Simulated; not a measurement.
**Geometry relaxation, with input and output: NiB₃₁P₃₂ (charge +1) (part 1 of 3)**

- system: NiB₃₁P₃₂ (defect cell, 64 atoms in the cell, total charge +1)
- method: DFT, PBEsol, PAW, plane waves

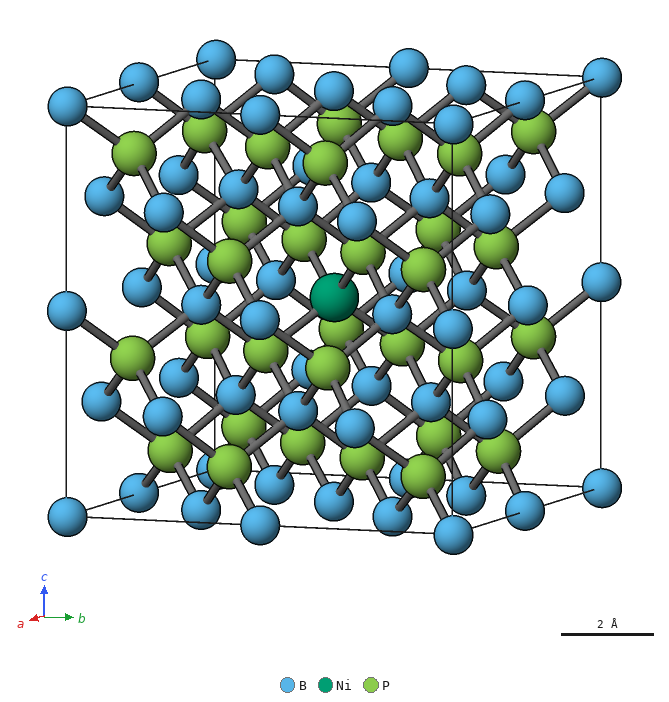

Fig. 1: The structure as given in the input (ball-and-stick view of the cell of the calculation, seen slightly off an axis). Near neighbours in the crystal (not all of them lie inside the picture): B has 4 P at 1.89 to 2.03 Å; Ni has 4 P at 1.94 to 1.98 Å; P has 4 B at 1.90 to 2.03 Å; P has 3 B at 1.89 to 1.99 Å and 1 Ni at 1.94 to 1.98 Å.

**Input**
```yaml
crystal:
  lattice:
    - [9.040378, 0.000000, 0.000000]
    - [0.000000, 9.040378, 0.000000]
    - [0.000000, 0.000000, 9.040378]
  atoms:
    - { symbol: B, position: [0.999546, 0.003312, 0.998389] }
    - { symbol: B, position: [0.999520, 0.001527, 0.500205] }
    - { symbol: B, position: [0.000479, 0.502823, 0.000018] }
    - { symbol: B, position: [0.999506, 0.501335, 0.499876] }
    - { symbol: B, position: [0.500149, 0.996210, 0.000115] }
    - { symbol: B, position: [0.495765, 0.001830, 0.500295] }
    - { symbol: B, position: [0.498327, 0.500487, 0.000465] }
    - { symbol: B, position: [0.248187, 0.249767, 0.001828] }
    - { symbol: B, position: [0.246271, 0.253210, 0.500365] }
    - { symbol: B, position: [0.246659, 0.746397, 0.997018] }
    - { symbol: B, position: [0.249225, 0.749041, 0.497295] }
    - { symbol: B, position: [0.748150, 0.252703, 0.997845] }
    - { symbol: B, position: [0.749726, 0.253413, 0.497862] }
    - { symbol: B, position: [0.752594, 0.750181, 0.004098] }
    - { symbol: B, position: [0.749191, 0.748047, 0.496375] }
    - { symbol: B, position: [0.251995, 0.004157, 0.252396] }
    - { symbol: B, position: [0.249424, 0.002340, 0.745605] }
    - { symbol: B, position: [0.248994, 0.502114, 0.254138] }
    - { symbol: B, position: [0.249526, 0.501241, 0.749241] }
    - { symbol: B, position: [0.752757, 0.995995, 0.251072] }
    - { symbol: B, position: [0.747896, 0.001671, 0.750977] }
    - { symbol: B, position: [0.748665, 0.504099, 0.250280] }
    - { symbol: B, position: [0.749040, 0.503622, 0.748313] }
    - { symbol: B, position: [0.001692, 0.250649, 0.254102] }
    - { symbol: B, position: [0.999921, 0.252761, 0.750847] }
    - { symbol: B, position: [0.000921, 0.748003, 0.247358] }
    - { symbol: B, position: [0.002929, 0.754261, 0.751749] }
    - { symbol: B, position: [0.502743, 0.247829, 0.249741] }
    - { symbol: B, position: [0.499933, 0.254052, 0.750743] }
    - { symbol: B, position: [0.494465, 0.750523, 0.253164] }
    - { symbol: B, position: [0.495630, 0.747194, 0.749952] }
    - { symbol: Ni, position: [0.501281, 0.502824, 0.498161], spin: 2 }
    - { symbol: P, position: [0.124163, 0.123236, 0.124998] }
    - { symbol: P, position: [0.124954, 0.124554, 0.624264] }
    - { symbol: P, position: [0.123523, 0.627488, 0.124129] }
    - { symbol: P, position: [0.123954, 0.626361, 0.626745] }
    - { symbol: P, position: [0.625915, 0.125308, 0.123350] }
    - { symbol: P, position: [0.625153, 0.122527, 0.627081] }
    - { symbol: P, position: [0.627078, 0.623416, 0.127369] }
    - { symbol: P, position: [0.624298, 0.624324, 0.627675] }
    - { symbol: P, position: [0.375357, 0.372193, 0.124514] }
    - { symbol: P, position: [0.378040, 0.376924, 0.620330] }
    - { symbol: P, position: [0.370657, 0.877710, 0.125600] }
    - { symbol: P, position: [0.373041, 0.872819, 0.623544] }
    - { symbol: P, position: [0.875264, 0.374498, 0.123141] }
    - { symbol: P, position: [0.874380, 0.375052, 0.623961] }
    - { symbol: P, position: [0.875886, 0.876920, 0.121817] }
    - { symbol: P, position: [0.875086, 0.877534, 0.625389] }
    - { symbol: P, position: [0.379450, 0.127332, 0.373019] }
    - { symbol: P, position: [0.378384, 0.119197, 0.873797] }
    - { symbol: P, position: [0.370223, 0.628736, 0.375764] }
    - { symbol: P, position: [0.371906, 0.623965, 0.876666] }
    - { symbol: P, position: [0.876180, 0.124250, 0.376257] }
    - { symbol: P, position: [0.874373, 0.127534, 0.875023] }
    - { symbol: P, position: [0.874246, 0.629380, 0.374748] }
    - { symbol: P, position: [0.878023, 0.624278, 0.874074] }
    - { symbol: P, position: [0.128978, 0.377436, 0.374380] }
    - { symbol: P, position: [0.123863, 0.370406, 0.872879] }
    - { symbol: P, position: [0.123890, 0.873420, 0.375981] }
    - { symbol: P, position: [0.125032, 0.874277, 0.875782] }
    - { symbol: P, position: [0.628159, 0.374057, 0.377869] }
    - { symbol: P, position: [0.624202, 0.377128, 0.874089] }
    - { symbol: P, position: [0.623492, 0.876795, 0.374934] }
    - { symbol: P, position: [0.621528, 0.873619, 0.878186] }
  symmetry: { detect: false }
kpoints:
  mp_grid: { grid: [1, 1, 1], shift: [0.25, 0.25, 0.25] }
hamiltonian:
  xc: pbesol
total_charge: 1
magnetization:
  spin_polarized: true
scf:
  occupations: { method: fermi_dirac, width: 0.01 }
relax:
  f_tol: 0.03
  max_steps: 80
  escape_saddle: false
  adjacent_minimum: "off"
output:
  forces: true
  eigenvalues: true
  populations: true
  charged_corrections: { epsilon: 11 }
  write_density: true
  write_potential: true
  elf: true
  volumetric_format: npy
```

Launch command:
```bash
dft run in.yaml --threads 8 --pin off --max-ram 15200MiB --runs-dir r --events-out ev --progress --plain
```

**The program's output**
```
Pseudopotentials: kind: paw
Functional definition: PBEsol
  exchange = pbesol_x
  correlation = pbesol_c
Crystal: 64 atoms, lattice volume = 738.856 Å³
Basis set: ecut = 420 eV, 14411 PW (Γ), exchange–correlation on 128×128×128 points (8 copies of the dense FFT grid, shifted against one another)
Bands: 200, of which v1, the nominal top of the filled ones, is band 135 counted from 1 (134 counted from 0)
Symmetry: 1 space group operations
k-points: 1
Non-local potential: B, projectors of the file, l = 0: 2, l = 1: 2, l = 2: 1
Non-local potential: Ni, projectors of the file, l = 0: 3, l = 1: 2, l = 2: 3, l = 3: 1
Non-local potential: P, projectors of the file, l = 0: 2, l = 1: 2, l = 2: 2
PAW form: soft (Blöchl's): semilocal exchange-correlation on the pseudo side does not see the compensation charge
PAW frozen core: B, regenerated for the run's functional, and the local potential with it (the file was generated under x = pbe(κ = 0.804, μ = 0.2195149727645171), c = pbe(β = 0.06672455060314922))
PAW frozen core: Ni, regenerated for the run's functional, and the local potential with it (the file was generated under x = pbe(κ = 0.804, μ = 0.2195149727645171), c = pbe(β = 0.06672455060314922))
PAW frozen core: P, regenerated for the run's functional, and the local potential with it (the file was generated under x = pbe(κ = 0.804, μ = 0.2195149727645171), c = pbe(β = 0.06672455060314922))
PAW one-centre angular grid: B, 110 points (default); XC on 64 Gauss nodes
PAW one-centre angular grid: Ni, 590 points (default); XC on 64 Gauss nodes
PAW one-centre angular grid: P, 110 points (default); XC on 64 Gauss nodes
Initial density: superposition of atomic densities (chi_scale 0.1, normalization cell)
Starting moments: Σ|m| = 2 μB on 1 of 64 sites
Initial wavefunctions: pseudopotential atomic-orbital guess
Functional: x = pbesol(κ = 0.804, μ = 0.12345679012345678), c = pbesol(β = 0.046)
SCF iter   1: F=—  HF=-34271.115569 eV  |F-HF|=—  |Δ(HF+E_count)|=         —  Δρ=4.80e-2 (↑4.80e-2 ↓4.52e-2)  dr2=6.34e1  dr2_m=9.66e-1  M=2.000 μB ∫|m|=2.290 μB  β_m=0.30  ethr=3.10e-3  ⟨swp⟩=6.0  Hψ=1816  notcnv=0  defer=103
Mixer restart at iter 1: flushing history
preconditioner: auto → Resta (q_TF=auto, 2.307 Å⁻¹)  ε∞=5.2  [insulator: Δε(μ)=0.231 eV  Ē_g=10.821 eV  σ=0.010 eV  W_gap=1.00  n_scr=170 (ndim 8)  ℏωp=22.1 eV  f_vac=0.000  D(μ)=0.00/eV (n_scr^D=0)  ε∞_Penn≈5.2]
spin=Collinear: Resta preconditioning applied to the charge; magnetization (m = ρ↑ − ρ↓) channel mixes plain (no charge-response kernel on spin).
SCF iter   2: F=—  HF=-34258.253225 eV  |F-HF|=—  |Δ(HF+E_count)|=    1.29e1  Δρ=3.51e-2 (↑3.05e-2 ↓3.51e-2)  dr2=2.75e1  dr2_m=1.17e0  M=1.913 μB ∫|m|=2.157 μB  β_m=0.55  ethr=3.10e-3  ⟨swp⟩=2.0  Hψ=668  notcnv=0  defer=114
SCF iter   3: F=—  HF=-34257.067325 eV  |F-HF|=—  |Δ(HF+E_count)|=    1.19e0  Δρ=3.92e-2 (↑3.92e-2 ↓2.67e-2)  dr2=2.19e1  dr2_m=2.98e-1  M=1.759 μB ∫|m|=1.895 μB  β_m=0.44  ethr=3.10e-3  ⟨swp⟩=4.0  Hψ=740  notcnv=0  defer=114
SCF iter   4: F=—  HF=-34252.494029 eV  |F-HF|=—  |Δ(HF+E_count)|=    4.57e0  Δρ=2.13e-2 (↑5.11e-3 ↓2.13e-2)  dr2=3.52e0  dr2_m=8.58e-1  M=0.001 μB ∫|m|=0.686 μB  β_m=0.58  ethr=3.10e-3  ⟨swp⟩=4.0  Hψ=752  notcnv=0  defer=114
SCF iter   5: F=—  HF=-34252.740179 eV  |F-HF|=—  |Δ(HF+E_count)|=   2.46e-1  Δρ=5.33e-3 (↑2.82e-3 ↓5.33e-3)  dr2=1.33e-1  dr2_m=9.64e-2  M=0.001 μB ∫|m|=0.252 μB  β_m=0.62  ethr=1.30e-3  ⟨swp⟩=3.0  Hψ=640  notcnv=0  defer=114
SCF iter   6: F=—  HF=-34252.756324 eV  |F-HF|=—  |Δ(HF+E_count)|=         —  Δρ=2.90e-3 (↑2.90e-3 ↓1.39e-3)  dr2=7.67e-2  dr2_m=1.23e-2  M=-0.000 μB ∫|m|=0.089 μB  β_m=0.62  ethr=4.93e-5  ⟨swp⟩=3.0  Hψ=724  notcnv=0  defer=114
SCF iter   7: F=—  HF=-34252.758783 eV  |F-HF|=—  |Δ(HF+E_count)|=   2.46e-3  Δρ=1.38e-3 (↑1.38e-3 ↓1.21e-3)  dr2=3.49e-2  dr2_m=1.89e-3  M=-0.000 μB ∫|m|=0.053 μB  β_m=0.80  ethr=2.84e-5  ⟨swp⟩=2.0  Hψ=498  notcnv=0  defer=114
SCF iter   8: F=—  HF=-34252.759374 eV  |F-HF|=—  |Δ(HF+E_count)|=   5.92e-4  Δρ=2.05e-4 (↑2.05e-4 ↓1.73e-4)  dr2=4.15e-4  dr2_m=1.42e-4  M=-0.000 μB ∫|m|=0.015 μB  β_m=0.83  ethr=1.29e-5  ⟨swp⟩=3.0  Hψ=611  notcnv=0  defer=114
SCF iter   9: F=—  HF=-34252.759428 eV  |F-HF|=—  |Δ(HF+E_count)|=   5.40e-5  Δρ=1.16e-4 (↑8.25e-5 ↓1.16e-4)  dr2=2.13e-4  dr2_m=7.32e-6  M=-0.000 μB ∫|m|=0.005 μB  β_m=0.92  ethr=1.54e-7  ⟨swp⟩=2.0  Hψ=672  notcnv=0  defer=114
SCF iter  10: F=—  HF=-34252.759426 eV  |F-HF|=—  |Δ(HF+E_count)|=   2.03e-6  Δρ=3.75e-5 (↑1.22e-5 ↓3.75e-5)  dr2=1.34e-5  dr2_m=1.70e-6  M=-0.000 μB ∫|m|=0.001 μB  β_m=0.76  ethr=7.88e-8  ⟨swp⟩=2.0  Hψ=590  notcnv=0  defer=114
SCF iter  11: F=—  HF=-34252.759422 eV  |F-HF|=—  |Δ(HF+E_count)|=   3.62e-6  Δρ=2.00e-5 (↑2.00e-5 ↓8.90e-6)  dr2=2.70e-6  dr2_m=7.36e-7  M=0.000 μB ∫|m|=0.000 μB  β_m=0.84  ethr=4.97e-9  ⟨swp⟩=2.0  Hψ=670  notcnv=0  defer=114
SCF iter  12: F=—  HF=-34252.759422 eV  |F-HF|=—  |Δ(HF+E_count)|=   1.54e-7  Δρ=1.81e-6 (↑1.63e-6 ↓1.81e-6)  dr2=6.01e-8  dr2_m=1.08e-8  M=0.000 μB ∫|m|=0.000 μB  β_m=0.92  ethr=1.00e-9  ⟨swp⟩=2.0  Hψ=670  notcnv=0  defer=114
SCF iter  13: F=-34252.759422 eV  HF=-34252.759422 eV  |F-HF|=2.78e-8  |Δ(HF+E_count)|=   1.38e-8  Δρ=1.34e-6 (↑8.20e-7 ↓1.34e-6)  dr2=3.00e-8  dr2_m=9.69e-10  M=0.000 μB ∫|m|=0.000 μB  ethr=2.22e-11  ⟨swp⟩=21.0  Hψ=3650  notcnv=0
WARN: the starting moments were not kept: the SCF closed with an absolute magnetisation of 1.4e-4 μB, where they sum to 2 μB in size (1 site). That is at most 0.1 of that sum. Measured as dr2_m measures the in/out step, that magnetisation stands 8.1e-10 eV from none, at or under the dr2_threshold of 2.3e-5 eV: it is no larger than a step whose dr2_m would equal this threshold. The system may hold
SCF 1 converged in 13 iterations: F = -34252.759422 eV  dr2 = 3.00e-8
  greatest PAW one-centre occupation: 1.001 electrons in one spin orbital (limit 2), on the Ni atom at site 31 (counted from 0), in its partial waves of l = 1
relax step   1: F+E_penalty+E_count = -34252.75942225 eV  Δ(F+E_penalty+E_count) = +0.000e0 eV  max|allowed force component| = 3.243e0 eV/Å  Δτ_max = 0.0000 Å  (13 SCF iters, dr2 threshold 2.25e-5 eV, accepted)
Initial density: handed on by an earlier stage of this run
Starting moments: Σ|m| = 2 μB on 1 of 64 sites; this step starts from the density that it was given
Initial wavefunctions: those handed on with the density
iter 1 solved again at ethr=2.60e-4 eV; its pass at ethr=3.10e-3 eV (dr2=7.01e-1 eV) is discarded
SCF iter   1: F=—  HF=-34254.469251 eV  |F-HF|=—  |Δ(HF+E_count)|=         —  Δρ=7.84e-3 (↑7.77e-3 ↓7.84e-3)  dr2=6.73e-1  dr2_m=2.68e-1  M=0.000 μB ∫|m|=0.026 μB  β_m=0.30  ethr=2.60e-4  ⟨swp⟩=2.0  Hψ=1589  notcnv=0  defer=114
preconditioner: auto → Resta (q_TF=auto, 2.307 Å⁻¹)  ε∞=5.4  [insulator: Δε(μ)=0.596 eV  Ē_g=10.584 eV  σ=0.010 eV  W_gap=1.00  n_scr=170 (ndim 8)  ℏωp=22.1 eV  f_vac=0.000  D(μ)=0.00/eV (n_scr^D=0)  ε∞_Penn≈5.4]
spin=Collinear: Resta preconditioning applied to the charge; magnetization (m = ρ↑ − ρ↓) channel mixes plain (no charge-response kernel on spin).
SCF iter   2: F=—  HF=-34254.411732 eV  |F-HF|=—  |Δ(HF+E_count)|=   5.75e-2  Δρ=5.48e-3 (↑5.48e-3 ↓5.15e-3)  dr2=2.75e-1  dr2_m=1.31e-1  M=-0.000 μB ∫|m|=0.021 μB  β_m=0.45  ethr=2.49e-4  ⟨swp⟩=2.0  Hψ=450  notcnv=0  defer=114
SCF iter   3: F=—  HF=-34254.551015 eV  |F-HF|=—  |Δ(HF+E_count)|=   1.39e-1  Δρ=3.99e-3 (↑3.74e-3 ↓3.99e-3)  dr2=2.00e-1  dr2_m=2.82e-2  M=-0.000 μB ∫|m|=0.013 μB  β_m=0.42  ethr=1.02e-4  ⟨swp⟩=3.0  Hψ=702  notcnv=0  defer=114
SCF iter   4: F=—  HF=-34254.514724 eV  |F-HF|=—  |Δ(HF+E_count)|=   3.63e-2  Δρ=8.84e-4 (↑8.84e-4 ↓8.03e-4)  dr2=1.40e-2  dr2_m=1.43e-3  M=0.000 μB ∫|m|=0.007 μB  β_m=0.57  ethr=7.42e-5  ⟨swp⟩=2.0  Hψ=746  notcnv=0  defer=114
the starting moments were not kept: the SCF closed with an absolute magnetisation of 1.2e-4 μB, where they sum to 2 μB in size (1 site). That is at most 0.1 of that sum. Measured as dr2_m measures the in/out step, that magnetisation stands 3.2e-9 eV from none, at or under the dr2_threshold of 1.0e-4 eV: it is no larger than a step whose dr2_m would equal this threshold.
relax step   2: F+E_penalty+E_count = -34254.52031787 eV  Δ(F+E_penalty+E_count) = -1.761e0 eV  max|allowed force component| = 9.953e-1 eV/Å  Δτ_max = 0.1806 Å  (8 SCF iters, dr2 threshold 1.00e-4 eV, accepted)
preconditioner: auto → Resta (q_TF=auto, 2.307 Å⁻¹)  ε∞=5.4  [insulator: Δε(μ)=0.725 eV  Ē_g=10.575 eV  σ=0.010 eV  W_gap=1.00  n_scr=170 (ndim 8)  ℏωp=22.1 eV  f_vac=0.000  D(μ)=0.00/eV (n_scr^D=0)  ε∞_Penn≈5.4]
spin=Collinear: Resta preconditioning applied to the charge; magnetization (m = ρ↑ − ρ↓) channel mixes plain (no charge-response kernel on spin).
the starting moments were not kept: the SCF closed with an absolute magnetisation of 5.7e-5 μB, where they sum to 2 μB in size (1 site). That is at most 0.1 of that sum. Measured as dr2_m measures the in/out step, that magnetisation stands 3.3e-10 eV from none, at or under the dr2_threshold of 6.2e-5 eV: it is no larger than a step whose dr2_m would equal this threshold.
```

Time and hardware: a run of the PBEsol relaxation behind this (64 atoms in its input) took 6.1 s on one NVIDIA GB200 GPU, with 8 threads of Arm Neoverse V2. The host was shared, and the program was a development build.
